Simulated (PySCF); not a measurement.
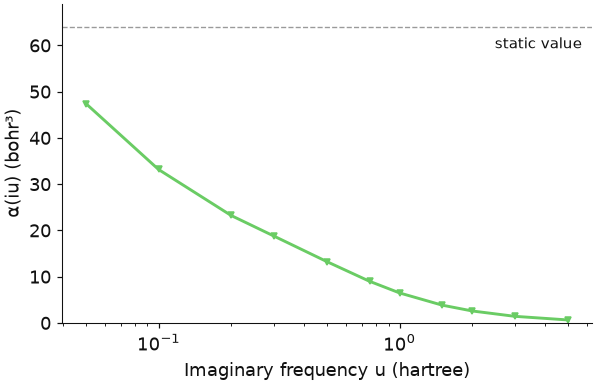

Dipole polarisability at imaginary frequency of Rn⁺ ([Xe] 4f¹⁴ 5d¹⁰ 6s² 6p⁴ 6d). Coupled response at the BP86 level; PySCF, aug-cc-pVTZ-PP with a 60-electron core potential, unrestricted single determinants, no spin-orbit coupling.

### What follows from the curve?

The static dipole polarisability is 63.9 bohr³; α(iu) falls to half of it near u = 0.11 hartree. The Casimir–Polder integral gives C₆ = 459 hartree bohr⁶ for two such species.

Known limits: determinant is not a pure L term; close to jj coupling, the high-spin determinant is a model state.
